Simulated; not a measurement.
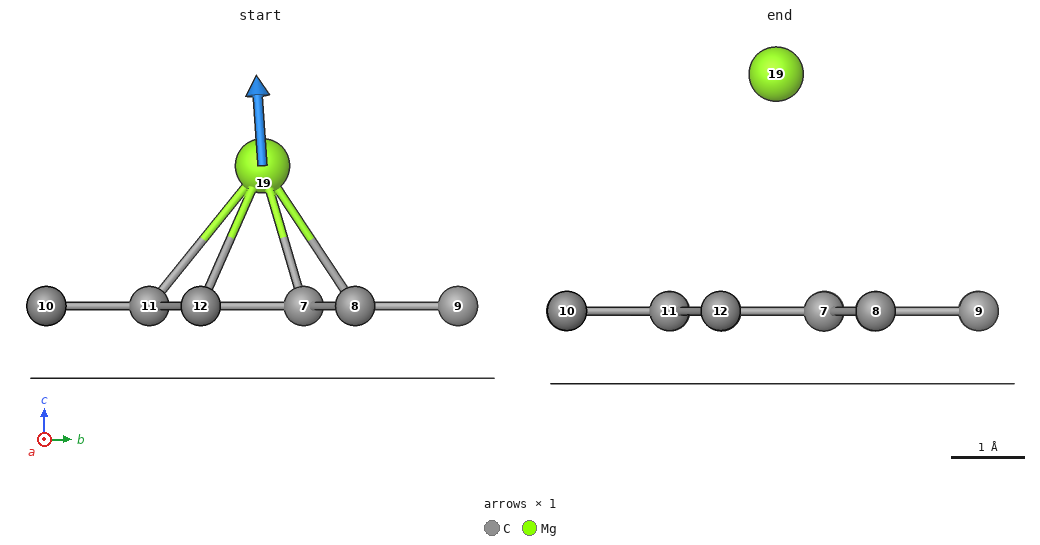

The structure of a slab of composition MgC18 before (left) and after (right) a relaxation, at one scale. The blue arrows give the displacements, at their true length.

A ball-and-stick model of the cell of the calculation, outlined in the plane, without the vacuum (origin shifted), seen along the a axis.

It is Mg on graphene monolayer, set down by a guess. The run was meant to prepare an end point of a later path (adatom hop) calculation, from a guessed geometry; whether the relaxed structure still is that end point isn't judged here.

Level of theory: DFT PBE-D3(BJ), scalar-relativistic, plane waves, PAW. Settings: plane-wave cutoff 420 eV; k-point mesh 2 × 2 × 1; occupations fermi dirac; smearing width 0.05 eV; no spin polarisation; atoms relaxed in a fixed cell; force threshold 0.03 eV/Å; at most 60 steps.

> What changed between the two?

The Mg atom moves most relative to the structure's centre: 1.28 Å at 9° to the normal (+c side). By element the largest moves are Mg 1.28 Å, C 0.08 Å. The cell doesn't change. Among the contacts that change: C–Mg 2.235 → 3.535 Å, C–Mg 2.324 → 3.555 Å, C–Mg 2.342 → 3.559 Å, C–Mg 2.509 → 3.598 Å. Near contacts open: C–Mg (2.23 → 3.54 Å), C–Mg (2.32 → 3.55 Å), C–Mg (2.34 → 3.56 Å), C–Mg (2.51 → 3.60 Å). Over 10 geometry steps the energy falls by 0.622 eV per cell of the calculation. Largest force component: 1.1 eV/Å at the start, 0.0096 eV/Å at the end.

Limits of the set-up: the periodic images lie only 7.4 Å apart, so the values are limited by the cell's size.

Cost: a run of the PBE-D3(BJ) relaxation behind this (19 atoms in its input) took 3 min of wall time on one thread of AMD EPYC (Zen 3), with a peak memory of 0.63 GiB. The command was `dft run input.yaml --threads 1 --pin off --max-ram 3072MiB --backend cpu --events-out ev --progress --plain --runs-dir out`. The host was shared with other jobs. The program was a development build.
